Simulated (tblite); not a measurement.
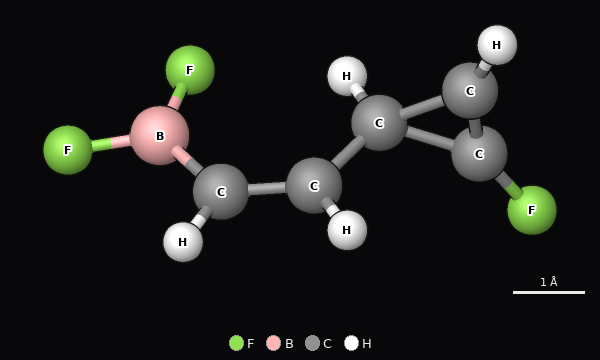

*The input geometry (ball-and-stick view, seen at a tilt).*

Bond lengths as drawn: B–C 1.54 Å, B–F 1.32 Å, C–C 1.29 to 1.54 Å, C–F 1.31 Å and C–H 1.06 to 1.08 Å.

## Relaxed scan of C$_{5}$H$_{4}$BF$_{3}$

The run: relaxed scan of C$_{5}$H$_{4}$BF$_{3}$. Method and program: GFN2-xTB relaxed scan under a harmonic restraint, gas phase (tblite 0.8.0).

## Input
```
{"job": {"xc": "GFN2-xTB", "basis": "xTB", "coordinate": [["t", [0, 1, 3, 4], 0.25], ["t", [0, 1, 3, 9], 0.25], ["t", [2, 1, 3, 4], 0.25], ["t", [2, 1, 3, 9], 0.25]], "kind": "drive"}, "charge": 0, "multiplicity": 1}
F      1.838039    -1.762720    -0.572252
B      2.308465    -0.555822    -0.297701
F      3.626421    -0.481356    -0.384628
C      1.467274     0.676402     0.092063
C      0.133788     0.765372     0.217363
C     -0.828375    -0.317066     0.001772
C     -2.172668    -0.286002     0.757928
C     -2.204907     0.014835    -0.495275
F     -2.865694     0.373872    -1.569580
H      2.036078     1.577513     0.284500
H     -0.312632     1.712967     0.500093
H     -0.399240    -1.278449    -0.253774
H     -2.630938    -0.439060     1.701764
```

The first line tells a small driver script what to run in tblite; the rest is the geometry in Å.

Hardware: 1 CPU thread, shared host.

Run as:
```bash
OMP_NUM_THREADS=1 python <driver script> task.json out
```

## What the program printed
```
point  coordinate     E/eV
  0    104.500     -765.84699
  1    119.400     -765.82008
  2    134.300     -765.77924
  3    149.300     -765.73570
  4    164.500     -765.70270
  5    179.700     -765.69080
  6    194.900     -765.70351
  7    210.000     -765.73698
  8    225.100     -765.78029
  9    240.000     -765.82052
 10    254.900     -765.84740
 11    269.700     -765.85637
```

## Results in brief

| quantity | value |
| --- | --- |
| outcome | converged |
| wall time | 1.8 s |
| peak memory | 0.19 GiB |

Hardware used: one thread of Arm Neoverse V2. The machine was shared with other jobs.
